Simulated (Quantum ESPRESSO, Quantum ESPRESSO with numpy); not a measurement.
# Band extrema and thermoelectric coefficients of AlN (2H polytype, cell built by hand), part 6 of 6

Aim: where do the bands of AlN (2H polytype, cell built by hand) have their extrema, how heavy are electrons and holes, and what Seebeck coefficient follows?

Quantum ESPRESSO 7.5; DFT PBEsol, scalar-relativistic, plane waves, GBRV ultrasoft pseudopotentials.

So far. Step 4 (Ground state): At this level the gap is 4.08 eV on the k-mesh of the self-consistent run, which can miss the band edges. Step 6 (Bands along a path): The path shows a direct gap of 4.08 eV (valence top at Γ, conduction bottom at Γ). The relaxed cell has a = 3.115, c = 4.988 Å (conventional setting).

## Step 9: Effective masses

Central differences along 13 directions give the curvature at each extremum. Two step lengths are used, which the caption names.

The input, bands.in:

```
 &control
  verbosity = 'high'
    calculation='bands',
    prefix='x',
    outdir='./tmp',
    pseudo_dir='./pseudo',
 /
 &system
  nbnd = 18
    ibrav=0,
    nat=4,
    ntyp=2,
    ecutwfc=45.0,
    ecutrho=270.0,
    occupations='fixed',
 /
 &electrons
  diago_full_acc = .true.
  diago_thr_init = 1.0d-9
    conv_thr=1.0d-12,
    mixing_beta=0.7,
    electron_maxstep=100,
 /
ATOMIC_SPECIES
 Al     26.9815  Al.upf
 N      14.0070  N.upf
CELL_PARAMETERS angstrom
     3.114934814    0.000000000    0.000000000
    -1.557467407    2.697612680    0.000000000
     0.000000000    0.000000000    4.988432695
ATOMIC_POSITIONS crystal
 Al     0.333333333   0.666666667  -0.003393987
 Al     0.666666667   0.333333333   0.496606013
 N      0.333333333   0.666666667   0.378393987
 N      0.666666667   0.333333333   0.878393987
K_POINTS crystal
 212
   0.000000000  0.000000000  0.000000000 1
   0.003966058 -0.001983029  0.000000000 1
   0.000000000  0.003434707  0.000000000 1
   0.000000000  0.000000000  0.006351470 1
   0.002804427  0.001026491  0.000000000 1
   0.002804427 -0.003830918  0.000000000 1
   0.002804427 -0.001402213  0.004491167 1
   0.002804427 -0.001402213 -0.004491167 1
      [... 204 more points cut here ...]
```

On the command line:

```
> OMP_NUM_THREADS=1 mpirun -n 4 pw.x -nk 4 -in bands.in > bands.out
```

Output:

```text
[banner, memory and clock lines left out]
Program PWSCF v.7.5

     Atomic positions and unit cell read from directory:
     ./tmp/x.save/

     Message from routine setup:
     using ibrav=0 with symmetry is DISCOURAGED, use correct ibrav instead

     G-vector sticks info

     bravais-lattice index     =            0
     lattice parameter (alat)  =       5.8864  a.u.
     unit-cell volume          =     282.8716 (a.u.)^3
     number of atoms/cell      =            4
     number of atomic types    =            2
     number of electrons       =        16.00
     number of Kohn-Sham states=           18
     kinetic-energy cutoff     =      45.0000  Ry
     charge density cutoff     =     270.0000  Ry
     Exchange-correlation= SLA  PW   PSX  PSC
                           (   1   4  10   8   0   0   0)

     celldm(1)=   5.886374  celldm(2)=   0.000000  celldm(3)=   0.000000
     celldm(4)=   0.000000  celldm(5)=   0.000000  celldm(6)=   0.000000

     crystal axes: (cart. coord. in units of alat)
               a(1) = (   1.000000   0.000000   0.000000 )
               a(2) = (  -0.500000   0.866025   0.000000 )
               a(3) = (   0.000000   0.000000   1.601457 )

     reciprocal axes: (cart. coord. in units 2 pi/alat)
               b(1) = (  1.000000  0.577350 -0.000000 )
               b(2) = (  0.000000  1.154701  0.000000 )
               b(3) = (  0.000000 -0.000000  0.624432 )

     PseudoPot. # 1 for Al read from file:
     ./pseudo/Al.upf
     Pseudo is Ultrasoft + core correction, Zval =  3.0
     Using radial grid of  893 points,  3 beta functions with:
                l(1) =   0
                l(2) =   1
                l(3) =   2
     Q(r) pseudized with  8 coefficients,  rinner =    0.900   0.900   0.900
                                                       0.900   0.900

     PseudoPot. # 2 for N  read from file:
     ./pseudo/N.upf
     Pseudo is Ultrasoft + core correction, Zval =  5.0
     Using radial grid of  729 points,  4 beta functions with:
                l(1) =   0
                l(2) =   0
                l(3) =   1
                l(4) =   1
     Q(r) pseudized with  8 coefficients,  rinner =    0.900   0.900   0.900

     atomic species   valence    mass     pseudopotential
     Al                3.00    26.98150     Al( 1.00)
     N                 5.00    14.00700     N ( 1.00)

     12 Sym. Ops. (no inversion) found ( 6 have fractional translation)

   Cartesian axes

     site n.     atom                  positions (alat units)
         1        Al     tau(   1) = (  -0.0000000   0.5773503  -0.0054353  )
         2        Al     tau(   2) = (   0.5000000   0.2886751   0.7952929  )
         3        N      tau(   3) = (  -0.0000000   0.5773503   0.6059815  )
         4        N      tau(   4) = (   0.5000000   0.2886751   1.4067098  )

   Crystallographic axes

     site n.     atom                  positions (cryst. coord.)
         1        Al     tau(   1) = (  0.3333333  0.6666667 -0.0033940  )
         2        Al     tau(   2) = (  0.6666667  0.3333333  0.4966060  )
         3        N      tau(   3) = (  0.3333333  0.6666667  0.3783940  )
         4        N      tau(   4) = (  0.6666667  0.3333333  0.8783940  )

     number of k points=   212
                       cart. coord. in units 2pi/alat
        k(    1) = (   0.0000000   0.0000000   0.0000000), wk =   0.0094340
        k(    2) = (   0.0039661   0.0000000   0.0000000), wk =   0.0094340
        k(    3) = (   0.0000000   0.0039661   0.0000000), wk =   0.0094340
        k(    4) = (   0.0000000   0.0000000   0.0039661), wk =   0.0094340
        k(    5) = (   0.0028044   0.0028044   0.0000000), wk =   0.0094340
        k(    6) = (   0.0028044  -0.0028044   0.0000000), wk =   0.0094340
        [...]

                       cryst. coord.
        k(    1) = (   0.0000000   0.0000000   0.0000000), wk =   0.0094340
        k(    2) = (   0.0039661  -0.0019830   0.0000000), wk =   0.0094340
        k(    3) = (   0.0000000   0.0034347   0.0000000), wk =   0.0094340
        k(    4) = (   0.0000000   0.0000000   0.0063515), wk =   0.0094340
        k(    5) = (   0.0028044   0.0010265   0.0000000), wk =   0.0094340
        k(    6) = (   0.0028044  -0.0038309   0.0000000), wk =   0.0094340
        [...]

     Dense  grid:    21229 G-vectors     FFT dimensions: (  32,  32,  50)

     Smooth grid:    11585 G-vectors     FFT dimensions: (  25,  25,  48)

     Dynamical RAM for                 wfc:       0.40 MB

     Dynamical RAM for     wfc (w. buffer):       0.40 MB

     Dynamical RAM for           str. fact:       0.65 MB

     Dynamical RAM for           local pot:       0.00 MB

     Dynamical RAM for          nlocal pot:       0.75 MB

     Dynamical RAM for                qrad:       1.26 MB

     Dynamical RAM for          rho,v,vnew:       2.14 MB

     Dynamical RAM for           G-vectors:       1.30 MB

     Dynamical RAM for          h,s,v(r/c):       0.06 MB

     Dynamical RAM for          <psi|beta>:       0.01 MB

     Dynamical RAM for                 psi:       0.79 MB

     Dynamical RAM for                hpsi:       0.79 MB

     Dynamical RAM for                spsi:       0.79 MB

     Dynamical RAM for      wfcinit/wfcrot:       0.80 MB

     Dynamical RAM for           addusdens:       5.26 MB

     The potential is recalculated from file :
     ./tmp/x.save/charge-density

     Starting wfcs are   16 randomized atomic wfcs +    2 random wfcs

     Band Structure Calculation
     Davidson diagonalization with overlap

     Computing kpt #:     1  of    53 on this pool

     Computing kpt #:     2  of    53 on this pool

     Computing kpt #:     3  of    53 on this pool

     Computing kpt #:     4  of    53 on this pool

     Computing kpt #:     5  of    53 on this pool

     Computing kpt #:     6  of    53 on this pool

     Computing kpt #:     7  of    53 on this pool

     Computing kpt #:     8  of    53 on this pool

     Computing kpt #:     9  of    53 on this pool

     Computing kpt #:    10  of    53 on this pool

     Computing kpt #:    11  of    53 on this pool

     Computing kpt #:    12  of    53 on this pool

     Computing kpt #:    13  of    53 on this pool

     Computing kpt #:    14  of    53 on this pool

     Computing kpt #:    15  of    53 on this pool

     Computing kpt #:    16  of    53 on this pool

[...]
Computing kpt #:    46  of    53 on this pool

     Computing kpt #:    47  of    53 on this pool

     Computing kpt #:    48  of    53 on this pool

     Computing kpt #:    49  of    53 on this pool

     Computing kpt #:    50  of    53 on this pool

     Computing kpt #:    51  of    53 on this pool

     Computing kpt #:    52  of    53 on this pool

     Computing kpt #:    53  of    53 on this pool

     ethr =  1.00E-09,  avg # of iterations = 29.8

     End of band structure calculation

          k = 0.0000 0.0000 0.0000 (  1437 PWs)   bands (ev):

    -8.1955  -5.9952   0.9088   6.1223   6.1223   6.7940   6.7940   7.0073
    11.0830  13.4895  17.4604  17.9496  17.9496  19.8461  19.9116  19.9116
    21.3074  21.3074

          k = 0.0040 0.0000 0.0000 (  1443 PWs)   bands (ev):

    -8.1953  -5.9951   0.9090   6.1215   6.1220   6.7932   6.7940   7.0072
    11.0838  13.4902  17.4598  17.9483  17.9500  19.8463  19.9111  19.9118
    21.2967  21.3065

          k = 0.0000 0.0040 0.0000 (  1441 PWs)   bands (ev):

    -8.1953  -5.9951   0.9090   6.1215   6.1220   6.7932   6.7940   7.0072
    11.0838  13.4902  17.4598  17.9483  17.9500  19.8463  19.9111  19.9118
    21.2967  21.3065

          k = 0.0000 0.0000 0.0040 (  1443 PWs)   bands (ev):

    -8.1953  -5.9956   0.9094   6.1223   6.1223   6.7939   6.7939   7.0062
    11.0838  13.4896  17.4601  17.9495  17.9495  19.8445  19.9109  19.9109
    21.3081  21.3081

     [... levels at further points cut ...]
          k = 0.0086-0.0086-0.0086 (  1442 PWs)   bands (ev):

    -8.1933  -5.9960   0.9132   6.1155   6.1205   6.7859   6.7935   7.0021
    11.0945  13.4965  17.4531  17.9373  17.9534  19.8400  19.9039  19.9107
    21.2352  21.3019

     XML data file, pseudopotentials, collected wavefunctions
```

It took 10 s on 4 MPI ranks of Intel Xeon at 2.70GHz, shared host; peak memory 0.08 GiB; 39 s of CPU time.

This step gave:

```
gap                             : 4.076 eV
least direct gap at the extrema : 4.076 eV
```

Principal masses from central differences at 0.008 and 0.03 1/Å; none where several bands meet, where no mass tensor could be fitted or where the gap at the point is too small for a parabola; 0.04 and 0.08 1/Å away from Γ, extrapolated to zero step, since the plane-wave count jumps with k. Band extrema:

| band | point | k1 | k2 | k3 | valleys in the zone | degeneracy | E - E_VBM (eV) | direct gap there (eV) | m1 (m_e) | m2 (m_e) | m3 (m_e) | DOS mass of one valley (m_e) | conductivity mass (m_e) | non-parabolicity (1/eV) |
| --- | --- | --- | --- | --- | --- | --- | --- | --- | --- | --- | --- | --- | --- | --- |
| conduction | Γ | 0 | 0 | 0 | 1 | 1 | 4.076 | 4.076 | 0.287 | 0.299 | 0.299 | 0.295 | 0.295 | - |
| conduction | (0,-0.5,0.34) | 0 | 0.5 | 0.3369 | 6 | 1 | 4.798 | 5.908 | 0.393 | 0.432 | 0.831 | 0.521 | 0.495 | - |
| conduction | K | 0.3333 | 0.3333 | 0 | 2 | 1 | 4.879 | 7.319 | 0.39 | 0.631 | 0.631 | 0.538 | 0.523 | - |
| valence | Γ | 0 | 0 | 0 | 1 | 1 | 0 | 4.076 | 0.241 | 4.44 | 4.44 | 1.68 | 0.652 | - |

Cartesian directions of the cell. Directional masses, by row:

| band | point | branch from the edge | offset from the edge (eV) | m along 100 (m_e) | m along 010 (m_e) | m along 001 (m_e) | m along 110 (m_e) | m along 101 (m_e) | m along 011 (m_e) | m along 111 (m_e) |
| --- | --- | --- | --- | --- | --- | --- | --- | --- | --- | --- |
| conduction | Γ | 1 | 0 | 0.299 | 0.299 | 0.287 | 0.299 | 0.293 | 0.293 | 0.295 |
| conduction | (0,-0.5,0.34) | 1 | 0 | 0.432 | 0.831 | 0.393 | 0.569 | 0.411 | 0.533 | 0.495 |
| conduction | K | 1 | 0 | 0.631 | 0.631 | 0.39 | 0.631 | 0.482 | 0.482 | 0.523 |
| valence | Γ | 1 | 0 | 4.23 | 4.22 | 0.24 | 4.23 | 0.455 | 0.455 | 0.662 |

The refined gap is 4.076 eV, within a few meV of the value on the ground-state mesh.

## Step 10: Transport from the interpolated bands

Boltzmann transport with one relaxation time: doping only moves the chemical potential, and τ drops out of the Seebeck and Hall coefficients.

This step: DFT PBEsol, scalar-relativistic, plane waves, GBRV ultrasoft pseudopotentials (Quantum ESPRESSO with numpy post-processing).

This step gave:

```yaml
hole_density_of_states_mass_at_300_k: 1.7 m_e, all valleys
electron_density_of_states_mass_at_300_k: 0.305 m_e, all valleys; rough where light
gap_used: 4.076 eV
```

Rigid bands, constant relaxation time; rows that the mesh does not resolve are left out; y agrees with x. Transport, by row, the first 40 of 47 rows:

| T (K) | doping (cm^-3, + holes) | mu - E_VBM (eV) | S x (uV/K) | S z (uV/K) | sigma/tau x (1/(Ω m s)) | sigma/tau z (1/(Ω m s)) | kappa_e/tau x (W/(m K s)) | kappa_e/tau z (W/(m K s)) | S² sigma/tau x (W/(m K² s)) | S² sigma/tau z (W/(m K² s)) | R_H, B along z (cm³/C) | Lorenz number (1e-8 V²/K²) | conductivity mass (m_e) | minority/majority carriers | mean S with tau ~ 1/DOS (uV/K) |
| --- | --- | --- | --- | --- | --- | --- | --- | --- | --- | --- | --- | --- | --- | --- | --- |
| 300 | -1.00e21 | 4.862 | -34.5 | -46.7 | 5.56e19 | 7.56e19 | 4.29e14 | 5.66e14 | 6.62e10 | 1.65e11 | -0.00622 | 2.54 | 0.453 | 1.20e-83 | 16.6 |
| 300 | -3.00e20 | 4.552 | -21.7 | -22.9 | 2.13e19 | 2.26e19 | 1.53e14 | 1.66e14 | 1.01e10 | 1.19e10 | -0.0208 | 2.42 | 0.389 | 6.30e-78 | -11.9 |
| 300 | -1.00e20 | 4.318 | -43.3 | -43.8 | 8.08e18 | 8.47e18 | 5.68e13 | 5.92e13 | 1.52e10 | 1.63e10 | -0.0624 | 2.34 | 0.343 | 1.60e-73 | -25.5 |
| 300 | -3.00e19 | 4.184 | -89.9 | -91.2 | 2.61e18 | 2.66e18 | 1.70e13 | 1.74e13 | 2.11e10 | 2.21e10 | -0.207 | 2.17 | 0.322 | 9.70e-71 | -61.5 |
| 300 | -3.00e18 | 4.073 | -250.1 | -249.7 | 2.69e17 | 2.74e17 | 1.54e12 | 1.57e12 | 1.68e10 | 1.71e10 | -2.09 | 1.91 | 0.312 | 6.90e-68 | -211.2 |
| 300 | -1.00e18 | 4.041 | -341 | -340.7 | 8.99e16 | 9.16e16 | 5.04e11 | 5.15e11 | 1.05e10 | 1.06e10 | -6.27 | 1.87 | 0.312 | 7.30e-67 | -300.3 |
| 300 | -1.00e17 | 3.979 | -537.7 | -537.5 | 9.00e15 | 9.17e15 | 5.01e10 | 5.11e10 | 2.60e9 | 2.65e9 | -62.7 | 1.86 | 0.311 | 7.90e-65 | -496.1 |
| 300 | 1.00e17 | 0.1634 | 778.2 | 738 | 7.82e14 | 6.92e15 | 4.97e9 | 3.19e10 | 4.74e8 | 3.77e9 | 62.9 | 1.64 | 0.996 | 8.00e-65 | 694.8 |
| 300 | 1.00e18 | 0.1037 | 579.9 | 539.7 | 7.82e15 | 6.91e16 | 4.98e10 | 3.19e11 | 2.63e9 | 2.01e10 | 6.29 | 1.64 | 0.997 | 7.90e-67 | 496.6 |
| 300 | 3.00e18 | 0.075 | 485.5 | 445.4 | 2.35e16 | 2.07e17 | 1.50e11 | 9.56e11 | 5.54e9 | 4.10e10 | 2.1 | 1.65 | 0.999 | 8.70e-68 | 402.3 |
| 300 | 1.00e19 | 0.0428 | 382.8 | 342.8 | 7.84e16 | 6.83e17 | 5.02e11 | 3.19e12 | 1.15e10 | 8.02e10 | 0.628 | 1.66 | 1.01 | 7.50e-69 | 300 |
| 300 | 3.00e19 | 0.0115 | 291.1 | 251.2 | 2.37e17 | 1.99e18 | 1.53e12 | 9.54e12 | 2.00e10 | 1.26e11 | 0.209 | 1.7 | 1.03 | 7.40e-70 | 209.4 |
| 300 | 1.00e20 | -0.0297 | 196.8 | 157.5 | 8.02e17 | 6.11e18 | 5.39e12 | 3.14e13 | 3.11e10 | 1.52e11 | 0.0625 | 1.82 | 1.1 | 4.50e-71 | 119 |
| 300 | 3.00e20 | -0.0835 | 126.6 | 87.1 | 2.46e18 | 1.52e19 | 1.83e13 | 8.87e13 | 3.95e10 | 1.15e11 | 0.0207 | 2.08 | 1.26 | 1.90e-72 | 53.6 |
| 300 | 1.00e21 | -0.177 | 93.3 | 42.5 | 8.67e18 | 3.25e19 | 7.33e13 | 2.30e14 | 7.55e10 | 5.86e10 | 0.00678 | 2.52 | 1.7 | 1.50e-74 | -2.4 |
| 600 | -1.00e21 | 4.841 | -64.2 | -80.6 | 5.52e19 | 7.40e19 | 9.17e14 | 1.18e15 | 2.27e11 | 4.82e11 | -0.00624 | 2.72 | 0.458 | 4.00e-42 | 40.9 |
| 600 | -3.00e20 | 4.544 | -46 | -49.2 | 2.10e19 | 2.26e19 | 3.11e14 | 3.50e14 | 4.46e10 | 5.47e10 | -0.0209 | 2.5 | 0.392 | 4.20e-39 | -16.9 |
| 600 | -1.00e20 | 4.308 | -83.5 | -85.3 | 7.94e18 | 8.32e18 | 1.05e14 | 1.10e14 | 5.53e10 | 6.06e10 | -0.0626 | 2.2 | 0.349 | 1.20e-36 | -52.7 |
| 600 | -3.00e19 | 4.163 | -155 | -157.1 | 2.53e18 | 2.61e18 | 3.02e13 | 3.15e13 | 6.09e10 | 6.44e10 | -0.208 | 1.99 | 0.33 | 6.60e-35 | -115.4 |
| 600 | -1.00e19 | 4.079 | -238 | -239.7 | 8.62e17 | 8.82e17 | 9.73e12 | 1.02e13 | 4.88e10 | 5.07e10 | -0.625 | 1.9 | 0.325 | 1.00e-33 | -194.5 |
| 600 | -3.00e18 | 4.007 | -337.3 | -338.8 | 2.60e17 | 2.66e17 | 2.87e12 | 3.00e12 | 2.96e10 | 3.05e10 | -2.08 | 1.85 | 0.322 | 1.40e-32 | -292.2 |
| 600 | -1.00e18 | 3.947 | -430.6 | -432.1 | 8.69e16 | 8.89e16 | 9.53e11 | 9.94e11 | 1.61e10 | 1.66e10 | -6.25 | 1.84 | 0.322 | 1.30e-31 | -385.1 |
| 600 | -1.00e17 | 3.827 | -628.4 | -629.9 | 8.70e15 | 8.89e15 | 9.51e10 | 9.92e10 | 3.44e9 | 3.53e9 | -62.6 | 1.83 | 0.322 | 1.30e-29 | -582.7 |
| 600 | 1.00e17 | 0.3889 | 912.9 | 834.2 | 8.45e14 | 4.75e15 | 1.48e10 | 4.60e10 | 7.04e8 | 3.31e9 | 69.1 | 1.95 | 1.31 | 1.30e-29 | 783.5 |
| 600 | 1.00e18 | 0.2698 | 714.5 | 635.9 | 8.45e15 | 4.75e16 | 1.48e11 | 4.60e11 | 4.31e9 | 1.92e10 | 6.91 | 1.95 | 1.31 | 1.30e-31 | 585.2 |
| 600 | 3.00e18 | 0.2128 | 620 | 541.3 | 2.54e16 | 1.42e17 | 4.44e11 | 1.38e12 | 9.75e9 | 4.17e10 | 2.3 | 1.96 | 1.31 | 1.50e-32 | 490.6 |
| 600 | 1.00e19 | 0.15 | 516.9 | 438.1 | 8.46e16 | 4.72e17 | 1.48e12 | 4.59e12 | 2.26e10 | 9.06e10 | 0.692 | 1.96 | 1.32 | 1.30e-33 | 387.3 |
| 600 | 3.00e19 | 0.0915 | 423.8 | 344.8 | 2.54e17 | 1.40e18 | 4.46e12 | 1.37e13 | 4.57e10 | 1.66e11 | 0.231 | 1.98 | 1.33 | 1.40e-34 | 294 |
| 600 | 1.00e20 | 0.0236 | 325.7 | 246 | 8.54e17 | 4.43e18 | 1.51e13 | 4.54e13 | 9.06e10 | 2.68e11 | 0.07 | 2.05 | 1.38 | 1.10e-35 | 194.6 |
| 600 | 3.00e20 | -0.0477 | 245.9 | 164.6 | 2.61e18 | 1.17e19 | 4.62e13 | 1.32e14 | 1.58e11 | 3.18e11 | 0.024 | 2.21 | 1.5 | 9.50e-37 | 110.9 |
| 600 | 1.00e21 | -0.148 | 180.2 | 101.2 | 9.21e18 | 2.85e19 | 1.53e14 | 3.90e14 | 2.99e11 | 2.92e11 | 0.00792 | 2.47 | 1.8 | 4.10e-38 | 38.2 |
| 900 | -1.00e21 | 4.81 | -91.2 | -107.6 | 5.43e19 | 7.21e19 | 1.43e15 | 1.78e15 | 4.52e11 | 8.34e11 | -0.00629 | 2.85 | 0.468 | 4.90e-28 | 39.4 |
| 900 | -3.00e20 | 4.524 | -77.6 | -87.7 | 2.06e19 | 2.26e19 | 5.02e14 | 6.10e14 | 1.24e11 | 1.74e11 | -0.021 | 2.82 | 0.398 | 6.40e-26 | -22.6 |
| 900 | -1.00e20 | 4.29 | -120.6 | -124.7 | 7.74e18 | 8.16e18 | 1.53e14 | 1.71e14 | 1.13e11 | 1.27e11 | -0.0629 | 2.24 | 0.358 | 4.00e-24 | -77.8 |
| 900 | -3.00e19 | 4.128 | -202.2 | -205.6 | 2.45e18 | 2.54e18 | 4.36e13 | 4.73e13 | 1.00e11 | 1.08e11 | -0.209 | 2.01 | 0.341 | 1.10e-22 | -155.8 |
| 900 | -1.00e19 | 4.021 | -289.7 | -292.8 | 8.30e17 | 8.58e17 | 1.42e13 | 1.53e13 | 6.97e10 | 7.36e10 | -0.627 | 1.93 | 0.336 | 1.30e-21 | -241.4 |
| 900 | -3.00e18 | 3.92 | -390.9 | -393.9 | 2.50e17 | 2.59e17 | 4.22e12 | 4.55e12 | 3.83e10 | 4.01e10 | -2.09 | 1.9 | 0.334 | 1.60e-20 | -341.8 |
| 900 | -1.00e18 | 3.833 | -484.8 | -487.7 | 8.36e16 | 8.63e16 | 1.40e12 | 1.51e12 | 1.97e10 | 2.05e10 | -6.27 | 1.89 | 0.333 | 1.40e-19 | -435.4 |
| 900 | -1.00e17 | 3.653 | -682.9 | -685.8 | 8.37e15 | 8.64e15 | 1.40e11 | 1.51e11 | 3.90e9 | 4.06e9 | -62.7 | 1.89 | 0.333 | 1.50e-17 | -633.4 |
| 900 | 1.00e17 | 0.6469 | 1009 | 911.5 | 9.20e14 | 3.38e15 | 2.37e10 | 5.99e10 | 9.37e8 | 2.81e9 | 77.7 | 2.28 | 1.62 | 1.50e-17 | 846.1 |

Mean of the diagonal. Seebeck coefficient against p-type doping:

| p-type doping (cm^-3) | 300 K (μV/K) | 600 K (μV/K) | 900 K (μV/K) |
| --- | --- | --- | --- |
| 1.0e17 | 765 | 887 | 976 |
| 1.0e18 | 566 | 688 | 778 |
| 3.0e18 | 472 | 594 | 684 |
| 1.0e19 | 370 | 491 | 580 |
| 3.0e19 | 278 | 398 | 486 |
| 1.0e20 | 184 | 299 | 385 |
| 3.0e20 | 113 | 219 | 298 |
| 1.0e21 | 76.4 | 154 | 216 |

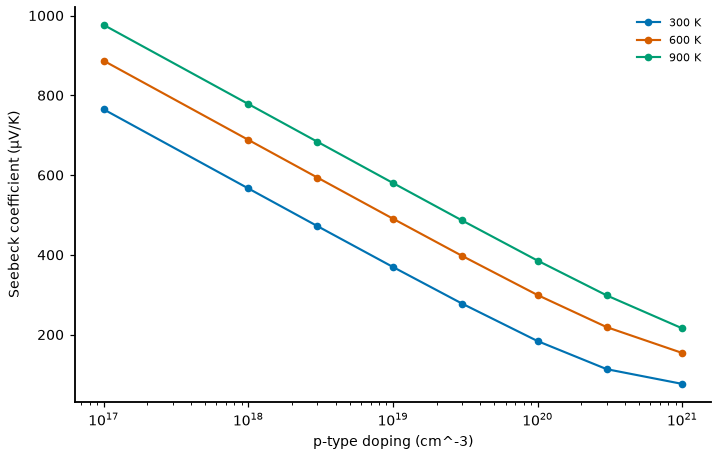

Seebeck coefficient, plotted against p-type doping.

The density of states has structure finer than the step of the table below, so its rows give means over 0.5 eV, whole bins alone (the curve runs from -1.5 to 5.54 eV). Peaks (eV: height): -0.86: 5.11.

The density of states by energy, zero at the valence-band maximum; means over each step:

| energy (eV) | density of states (states/eV/cell) |
| --- | --- |
| -1.0 | 4.16 |
| -0.5 | 2.07 |
| 0.0 | 0.175 |
| 0.5 | 0 |
| 1.0 | 0 |
| 1.5 | 0 |
| 2.0 | 0 |
| 2.5 | 0 |
| 3.0 | 0 |
| 3.5 | 0 |
| 4.0 | 0.00474 |
| 4.5 | 0.0415 |
| 5.0 | 0.472 |

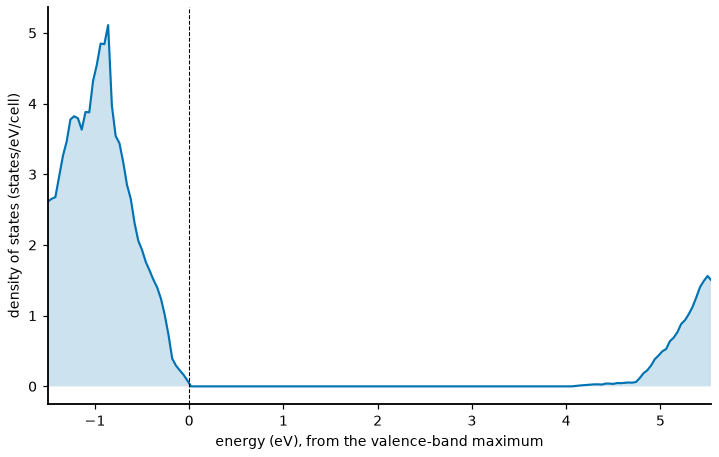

Density of states, plotted against energy.

Settings: bands on 18×18×8 points, 1206 star functions (5 a point), sums on 99×99×55; no shift of the gap.

The thermal density-of-states mass of electrons, 0.30 mₑ, agrees with 0.29 mₑ from the curvature and the valley count.

## Step 11: Summary of results

```yaml
gap: 4.076 eV, direct
valence_band_maximum: Γ
conduction_band_minimum: Γ
electron_masses_m: 0.287, 0.299, 0.299
hole_masses_m: 0.241, 4.44, 4.44
seebeck_coefficient_at_300_k_p_type_1e19_cm_minus3_x_y_z: 383, 383, 343 µV/K
```

AlN (2H polytype, cell built by hand) has a direct gap of 4.08 eV at this level, from Γ to Γ, with conductivity masses of 0.29 mₑ (from the curvature) for electrons and 0.65 mₑ for holes. The conduction valley is nearly isotropic. At 1e20 cm⁻³ and 300 K the power factor over τ is larger for holes, by a factor of 4.6; equal relaxation times are assumed, which favours heavy bands. Between 1e17 and 1e18 cm⁻³ the Seebeck coefficient of holes falls by 198 µV/K, the (k/e) ln 10 = 198 µV/K a decade of a non-degenerate gas. Semilocal functionals usually give gaps that are too small, and light masses that are too light along with them. The cell was built by hand with ideal stacking and relaxed free-standing, without a substrate.

[Launcher and loader lines and one remark on files are left out of these logs.]

[Logs are printed without paths, hosts, clocks, repeated set-up lines and the standing remarks that a program may print on its own settings, such as how far it seeks lower states.]

[Hosts, paths, dates, database ids (printed as entryN), source tags and the programs' standing remarks are cut or masked in the printed files.]
